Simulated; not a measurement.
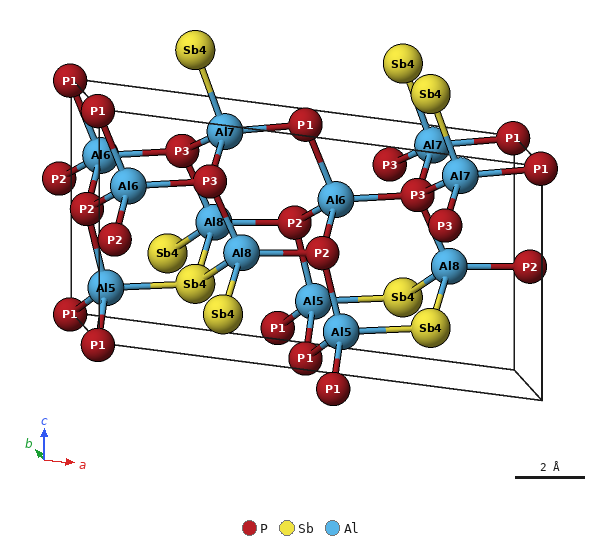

*The structure as given in the input (ball-and-stick view of the cell 2 times as large as that of the calculation, set on its symmetry axes, seen slightly off an axis; bonded neighbours outside the cell are drawn too; atoms are numbered from 1 in the order of the input).*

Near neighbours in the crystal (not all of them lie inside the picture): P has 4 Al at 2.36 to 2.44 Å; Sb has 4 Al at 2.60 to 2.65 Å; Al has 3 P at 2.38 to 2.44 Å and 1 Sb at 2.62 to 2.65 Å; Al has 4 P at 2.41 to 2.44 Å; Al has 2 P at 2.36 to 2.39 Å and 2 Sb at 2.60 Å.

# Al4SbP3: geometry relaxation (part 1 of 2)

System: Al4SbP3 (8 atoms in the cell).
Method: DFT, r2SCAN, plane waves, PAW, no spin polarisation.

The structure was built on a prototype by a generator; it need not be a known phase. The geometry comes from this level: PBE. Figures and captions count atoms from 1; the log counts them from 0 in places.

**Input file**
```yaml
crystal:
  lattice:
    - [6.6579113281, -2.0080403071, -0.0012460036]
    - [6.6579113281, 2.0080403071, -0.0012460036]
    - [-1.2118108707, 0.0, 6.8534963965]
  atoms:
    - { symbol: P, position: [0.0027110283, 0.0027110283, 0.0094214089] }
    - { symbol: P, position: [0.4961645682, 0.4961645682, 0.4918878714] }
    - { symbol: P, position: [0.7498202947, 0.7498202947, 0.2479823125] }
    - { symbol: Sb, position: [0.2515523516, 0.2515523516, 0.7514536743] }
    - { symbol: Al, position: [0.4533530222, 0.4533530222, 0.8178357847] }
    - { symbol: Al, position: [0.9338139814, 0.9338139814, 0.3125803981] }
    - { symbol: Al, position: [0.1844177801, 0.1844177801, 0.0836749435] }
    - { symbol: Al, position: [0.6781669736, 0.6781669736, 0.5351636067] }
kpoints:
  mp_grid: { grid: [6, 6, 4] }
hamiltonian:
  xc: r2scan
scf:
  occupations: { method: fermi_dirac, width: 0.02 }
relax:
  f_tol: 0.005
  cell: {}
```

Hardware: 2 threads of AMD EPYC (Zen 3), 1656 GiB of memory available, shared host.

Command:
```bash
dft run input.yaml --threads 2 --pin off --max-ram 29491MiB --backend cpu --events-out ev --progress --plain --runs-dir out
```

**What the program printed**
```
Engine: dft, x86_64-unknown-linux-gnu
Pseudopotentials: kind: paw
Pseudopotential: P, paw, valence charge 5, recommended cutoff 500 eV (meta_gga), P.paw
Pseudopotential: Sb, paw, valence charge 15, recommended cutoff 500 eV (meta_gga), Sb.paw
Pseudopotential: Al, paw, valence charge 3, recommended cutoff 500 eV (meta_gga), Al.paw
Functional definition: r2SCAN
  parameter k0 = 0.174
  parameter k1 = 0.065
  parameter a1 = 4.9479
  exchange = r2scan_x(k0 = k0, k1 = k1, a1 = a1)
  correlation = r2scan_c
Crystal: 8 atoms, lattice volume = 183.248 Å³
Basis set: ecut = 500 eV, 4717 PW (Γ), exchange–correlation on 216×216×216 points (64 copies of the dense FFT grid, shifted against one another)
Bands: 29, of which v1, the nominal top of the filled ones, is band 21 counted from 1 (20 counted from 0)
Symmetry: 2 space group operations
Space group: Cm (ITA 8), of the structure as read, at distance tolerance 5.7e-5 Å
k-points: 47 of 144 (time reversal used)
Non-local potential: P, projectors of the file, l = 0: 2, l = 1: 2, l = 2: 2
Non-local potential: Sb, projectors of the file, l = 0: 2, l = 1: 2, l = 2: 2, l = 3: 2
Non-local potential: Al, projectors of the file, l = 0: 2, l = 1: 2, l = 2: 1
PAW form: soft (Blöchl's): semilocal exchange-correlation on the pseudo side does not see the compensation charge
PAW frozen core: P, regenerated for the run's functional (the file was generated under x = pbe(κ = 0.804, μ = 0.2195149727645171), c = pbe(β = 0.06672455060314922))
PAW frozen core: Sb, regenerated for the run's functional (the file was generated under x = pbe(κ = 0.804, μ = 0.2195149727645171), c = pbe(β = 0.06672455060314922))
PAW frozen core: Al, regenerated for the run's functional (the file was generated under x = pbe(κ = 0.804, μ = 0.2195149727645171), c = pbe(β = 0.06672455060314922))
PAW one-centre angular grid: P, 302 points (default); XC on 160 Gauss nodes
PAW one-centre angular grid: Sb, 590 points (default); XC on 160 Gauss nodes
PAW one-centre angular grid: Al, 302 points (default); XC on 160 Gauss nodes
Initial density: superposition of atomic densities (neutral atoms: chi_scale 0, normalization atom), corrected by the library's trained network
Initial wavefunctions: pseudopotential atomic-orbital guess
Functional: x = r2scan, c = r2scan; τ floored in thin density (d = 2e-4 eV/Å³)
SCF iter   1: F=—  HF=-10942.729635 eV  |F-HF|=—  |Δ(HF+E_count)|=         —  Δρ=3.59e-3  dr2=3.90e-2  dr2_τ=3.96e-2  ethr=1.77e-3  ⟨swp⟩=9.8  Hψ=8435  notcnv=0  defer=2
preconditioner: auto → Resta (q_TF=auto, 2.134 Å⁻¹)  ε∞=4.3  [insulator: Δε(μ)=1.110 eV  Ē_g=8.600 eV  σ=0.020 eV  W_gap=1.00  n_scr=32 (ndim 8)  ℏωp=15.5 eV  f_vac=0.000  D(μ)=0.00/eV (n_scr^D=0)  ε∞_Penn≈4.3]
SCF iter   2: F=—  HF=-10942.824027 eV  |F-HF|=—  |Δ(HF+E_count)|=   9.44e-2  Δρ=2.14e-3  dr2=1.27e-2  dr2_τ=1.23e-4  ethr=9.29e-5  ⟨swp⟩=4.0  Hψ=3644  notcnv=0  defer=144
SCF iter   3: F=—  HF=-10942.822046 eV  |F-HF|=—  |Δ(HF+E_count)|=   1.98e-3  Δρ=6.99e-4  dr2=8.98e-4  dr2_τ=3.78e-5  ethr=3.03e-5  ⟨swp⟩=3.2  Hψ=2334  notcnv=0  defer=97
automatic band count: iteration 3 solves 28 bands in place of 29: the levels show a gap, and the empty bands left out lie too high to hold charge; the band table lists the bands solved (type scf.n_extra_bands for more)
SCF iter   4: F=—  HF=-10942.821939 eV  |F-HF|=—  |Δ(HF+E_count)|=   1.08e-4  Δρ=2.00e-4  dr2=7.04e-5  dr2_τ=1.94e-6  ethr=2.14e-6  ⟨swp⟩=2.6  Hψ=2472  notcnv=0  defer=97
SCF iter   5: F=—  HF=-10942.821932 eV  |F-HF|=—  |Δ(HF+E_count)|=   6.87e-6  Δρ=4.05e-5  dr2=4.68e-6  dr2_τ=1.56e-7  ethr=1.68e-7  ⟨swp⟩=2.0  Hψ=1915  notcnv=0  defer=97
SCF iter   6: F=—  HF=-10942.821933 eV  |F-HF|=—  |Δ(HF+E_count)|=   1.01e-6  Δρ=1.30e-5  dr2=3.88e-7  dr2_τ=9.73e-9  ethr=1.12e-8  ⟨swp⟩=2.3  Hψ=2125  notcnv=0  defer=97
SCF iter   7: F=-10942.821933 eV  HF=-10942.821933 eV  |F-HF|=2.51e-9  |Δ(HF+E_count)|=   1.24e-7  Δρ=2.14e-6  dr2=1.18e-8  dr2_τ=1.78e-10  ethr=2.38e-10  ⟨swp⟩=5.4  Hψ=5129  notcnv=0
SCF 1 converged in 7 iterations: F = -10942.821933 eV  dr2 = 1.18e-8
  greatest PAW one-centre occupation: 0.993 electrons in one spin orbital (limit 2), on the Sb atom at site 3 (counted from 0), in its partial waves of l = 2
relax step   1: F+E_penalty+E_count = -10942.82193289 eV  Δ(F+E_penalty+E_count) = +0.000e0 eV  max|allowed force component| = 5.848e-2 eV/Å  Δτ_max = 0.0000 Å  P = -1.336 GPa  Ω = 183.248 Å³  (7 SCF iters, dr2 threshold 1.00e-7 eV, accepted)
Crystal: 8 atoms, lattice volume = 179.786 Å³
Basis set: ecut = 500 eV, 4579 PW (Γ), exchange–correlation on 216×216×216 points (64 copies of the dense FFT grid, shifted against one another)
Initial density: handed on by an earlier stage of this run
Initial wavefunctions: those handed on with the density
iter 1 solved again at ethr=6.49e-6 eV; its pass at ethr=3.10e-3 eV (dr2=2.72e-3 eV) is discarded
SCF iter   1: F=—  HF=-10942.826717 eV  |F-HF|=—  |Δ(HF+E_count)|=         —  Δρ=9.68e-4  dr2=2.69e-3  dr2_τ=1.88e-3  ethr=6.49e-6  ⟨swp⟩=2.2  Hψ=8610  notcnv=0
automatic band count: iteration 1 solves 25 bands in place of 29: the levels show a gap, and the empty bands left out lie too high to hold charge; the band table lists the bands solved (type scf.n_extra_bands for more)
preconditioner: auto → Resta (q_TF=auto, 2.141 Å⁻¹)  ε∞=4.9  [insulator: Δε(μ)=1.071 eV  Ē_g=7.940 eV  σ=0.020 eV  W_gap=1.00  n_scr=32 (ndim 8)  ℏωp=15.7 eV  f_vac=0.000  D(μ)=0.00/eV (n_scr^D=0)  ε∞_Penn≈4.9]
SCF iter   2: F=—  HF=-10942.832587 eV  |F-HF|=—  |Δ(HF+E_count)|=   5.87e-3  Δρ=6.55e-4  dr2=1.14e-3  dr2_τ=6.00e-6  ethr=6.40e-6  ⟨swp⟩=2.0  Hψ=2076  notcnv=0
SCF iter   3: F=—  HF=-10942.832642 eV  |F-HF|=—  |Δ(HF+E_count)|=   5.49e-5  Δρ=1.24e-4  dr2=4.62e-5  dr2_τ=8.32e-7  ethr=2.72e-6  ⟨swp⟩=2.1  Hψ=1752  notcnv=0
SCF iter   4: F=—  HF=-10942.832626 eV  |F-HF|=—  |Δ(HF+E_count)|=   1.57e-5  Δρ=4.98e-5  dr2=4.69e-6  dr2_τ=5.62e-8  ethr=1.10e-7  ⟨swp⟩=2.0  Hψ=2170  notcnv=0
SCF iter   5: F=—  HF=-10942.832628 eV  |F-HF|=—  |Δ(HF+E_count)|=   1.44e-6  Δρ=1.89e-5  dr2=9.71e-7  dr2_τ=1.62e-8  ethr=1.90e-9  ⟨swp⟩=5.4  Hψ=4731  notcnv=0
SCF iter   6: F=-10942.832628 eV  HF=-10942.832628 eV  |F-HF|=2.42e-8  |Δ(HF+E_count)|=   2.02e-7  Δρ=4.85e-6  dr2=7.02e-8  dr2_τ=7.96e-10  ethr=1.90e-9  ⟨swp⟩=5.0  Hψ=4515  notcnv=0
SCF 2 converged in 6 iterations: F = -10942.832628 eV  dr2 = 7.02e-8
relax step   2: F+E_penalty+E_count = -10942.83262797 eV  Δ(F+E_penalty+E_count) = -1.070e-2 eV  max|allowed force component| = 1.530e-1 eV/Å  Δτ_max = 0.0175 Å  P = +0.200 GPa  Ω = 179.786 Å³  energy of the carried Pulay correction = +2.154e-4 eV  (6 SCF iters, dr2 threshold 8.00e-7 eV, accepted)
Crystal: 8 atoms, lattice volume = 180.124 Å³
iter 1 solved again at ethr=1.51e-6 eV; its pass at ethr=3.10e-3 eV (dr2=6.33e-4 eV) is discarded
SCF iter   1: F=—  HF=-10942.835264 eV  |F-HF|=—  |Δ(HF+E_count)|=         —  Δρ=4.97e-4  dr2=6.48e-4  dr2_τ=1.35e-4  ethr=1.51e-6  ⟨swp⟩=3.2  Hψ=8641  notcnv=0
automatic band count: iteration 1 solves 25 bands in place of 29: the levels show a gap, and the empty bands left out lie too high to hold charge; the band table lists the bands solved (type scf.n_extra_bands for more)
preconditioner: auto → Resta (q_TF=auto, 2.140 Å⁻¹)  ε∞=4.9  [insulator: Δε(μ)=1.036 eV  Ē_g=7.919 eV  σ=0.020 eV  W_gap=1.00  n_scr=32 (ndim 8)  ℏωp=15.7 eV  f_vac=0.000  D(μ)=0.00/eV (n_scr^D=0)  ε∞_Penn≈4.9]
SCF iter   2: F=—  HF=-10942.835595 eV  |F-HF|=—  |Δ(HF+E_count)|=   3.32e-4  Δρ=3.15e-4  dr2=2.30e-4  dr2_τ=1.49e-6  ethr=1.51e-6  ⟨swp⟩=2.6  Hψ=1701  notcnv=0
SCF iter   3: F=—  HF=-10942.835637 eV  |F-HF|=—  |Δ(HF+E_count)|=   4.15e-5  Δρ=5.37e-5  dr2=8.20e-6  dr2_τ=1.36e-7  ethr=5.49e-7  ⟨swp⟩=2.1  Hψ=1721  notcnv=0
SCF iter   4: F=-10942.835640 eV  HF=-10942.835640 eV  |F-HF|=1.47e-7  |Δ(HF+E_count)|=   2.76e-6  Δρ=1.29e-5  dr2=4.34e-7  dr2_τ=1.00e-8  ethr=1.90e-9  ⟨swp⟩=3.9  Hψ=5884  notcnv=0
SCF 3 converged in 4 iterations: F = -10942.835640 eV  dr2 = 4.34e-7
relax step   3: F+E_penalty+E_count = -10942.83563978 eV  Δ(F+E_penalty+E_count) = -3.012e-3 eV  max|allowed force component| = 8.542e-3 eV/Å  Δτ_max = 0.0151 Å  P = -0.001 GPa  Ω = 180.124 Å³  energy of the carried Pulay correction = +1.942e-4 eV  (4 SCF iters, dr2 threshold 8.00e-7 eV, accepted)
Crystal: 8 atoms, lattice volume = 180.134 Å³
iter 1 solved again at ethr=1.68e-8 eV; its pass at ethr=3.10e-3 eV (dr2=7.06e-6 eV) is discarded
SCF iter   1: F=—  HF=-10942.835657 eV  |F-HF|=—  |Δ(HF+E_count)|=         —  Δρ=6.80e-5  dr2=7.68e-6  dr2_τ=2.94e-5  ethr=1.68e-8  ⟨swp⟩=3.7  Hψ=8110  notcnv=0
automatic band count: iteration 1 solves 25 bands in place of 29: the levels show a gap, and the empty bands left out lie too high to hold charge; the band table lists the bands solved (type scf.n_extra_bands for more)
preconditioner: auto → Resta (q_TF=auto, 2.140 Å⁻¹)  ε∞=4.9  [insulator: Δε(μ)=1.026 eV  Ē_g=7.919 eV  σ=0.020 eV  W_gap=1.00  n_scr=32 (ndim 8)  ℏωp=15.7 eV  f_vac=0.000  D(μ)=0.00/eV (n_scr^D=0)  ε∞_Penn≈4.9]
SCF iter   2: F=—  HF=-10942.835677 eV  |F-HF|=—  |Δ(HF+E_count)|=   2.04e-5  Δρ=4.26e-5  dr2=2.97e-6  dr2_τ=3.83e-8  ethr=1.68e-8  ⟨swp⟩=2.0  Hψ=2068  notcnv=0
SCF iter   3: F=—  HF=-10942.835658 eV  |F-HF|=—  |Δ(HF+E_count)|=   1.93e-5  Δρ=8.19e-6  dr2=1.38e-7  dr2_τ=2.89e-8  ethr=7.06e-9  ⟨swp⟩=3.0  Hψ=2164  notcnv=0
SCF iter   4: F=—  HF=-10942.835658 eV  |F-HF|=—  |Δ(HF+E_count)|=   1.43e-8  Δρ=3.43e-6  dr2=1.58e-8  dr2_τ=3.89e-10  ethr=3.30e-10  ⟨swp⟩=2.0  Hψ=2162  notcnv=0
SCF iter   5: F=-10942.835658 eV  HF=-10942.835658 eV  |F-HF|=3.38e-10  |Δ(HF+E_count)|=   7.46e-9  Δρ=8.75e-7  dr2=1.59e-9  dr2_τ=4.82e-11  ethr=1.09e-11  ⟨swp⟩=5.4  Hψ=4917  notcnv=0
SCF 4 converged in 5 iterations: F = -10942.835658 eV  dr2 = 1.59e-9
relax step   4: F+E_penalty+E_count = -10942.83565762 eV  Δ(F+E_penalty+E_count) = -1.784e-5 eV  max|allowed force component| = 2.201e-3 eV/Å  Δτ_max = 0.0014 Å  P = -0.003 GPa  Ω = 180.134 Å³  energy of the carried Pulay correction = +1.935e-4 eV  (5 SCF iters, dr2 threshold 4.56e-9 eV, accepted)
Initial wavefunctions: pseudopotential atomic-orbital guess (no wavefunctions were taken with the density)
iter 1 solved again at ethr=8.66e-7 eV; its pass at ethr=3.10e-3 eV (dr2=3.64e-4 eV) is discarded
SCF iter   1: F=—  HF=-10942.835480 eV  |F-HF|=—  |Δ(HF+E_count)|=         —  Δρ=6.60e-6  dr2=1.84e-8  dr2_τ=6.52e-8  ethr=8.66e-7  ⟨swp⟩=4.1  Hψ=12364  notcnv=0
eigensolver tolerance schedule: the retry pair's looser diagonalisation over-reported the residual by 19749.06 of it (diagonalisation noise at an unbounded share of the residual, at the tolerance the schedule requests for it); recorded, not acted on — ethr = c·dr2/N_el stays at c = 1.0e-1
preconditioner: auto → Resta (q_TF=auto, 2.140 Å⁻¹)  ε∞=4.3  [insulator: Δε(μ)=1.027 eV  Ē_g=8.666 eV  σ=0.020 eV  W_gap=1.00  n_scr=32 (ndim 8)  ℏωp=15.7 eV  f_vac=0.000  D(μ)=0.00/eV (n_scr^D=0)  ε∞_Penn≈4.3]
SCF iter   2: F=—  HF=-10942.835460 eV  |F-HF|=—  |Δ(HF+E_count)|=   1.97e-5  Δρ=3.60e-6  dr2=5.61e-9  dr2_τ=3.69e-9  ethr=4.39e-11  ⟨swp⟩=3.9  Hψ=3816  notcnv=0
SCF iter   3: F=—  HF=-10942.835460 eV  |F-HF|=—  |Δ(HF+E_count)|=   2.51e-8  Δρ=2.02e-6  dr2=1.56e-9  dr2_τ=9.28e-10  ethr=1.34e-11  ⟨swp⟩=2.0  Hψ=2009  notcnv=0
SCF iter   4: F=-10942.835460 eV  HF=-10942.835460 eV  |F-HF|=1.82e-11  |Δ(HF+E_count)|=   1.19e-8  Δρ=1.47e-7  dr2=3.29e-11  dr2_τ=2.21e-12  ethr=1.00e-12  ⟨swp⟩=5.0  Hψ=6481  notcnv=0
SCF 5 converged in 4 iterations: F = -10942.835460 eV  dr2 = 3.29e-11
relax step   5: F+E_penalty+E_count = -10942.83546020 eV  Δ(F+E_penalty+E_count) = +1.974e-4 eV  max|allowed force component| = 2.213e-3 eV/Å  Δτ_max = 0.0000 Å  P = -0.003 GPa  Ω = 180.134 Å³  stress off target by 5.87e-3 GPa  SCF on the basis re-selected at this cell (its energy is not comparable with the rows above)  (4 SCF iters)
```

Run time: the r2SCAN relaxation behind this (8 atoms in its input) needed 87 s of wall time on 2 threads of AMD EPYC 7R13 (Zen 3). The machine was shared with other jobs. The program was a development build.
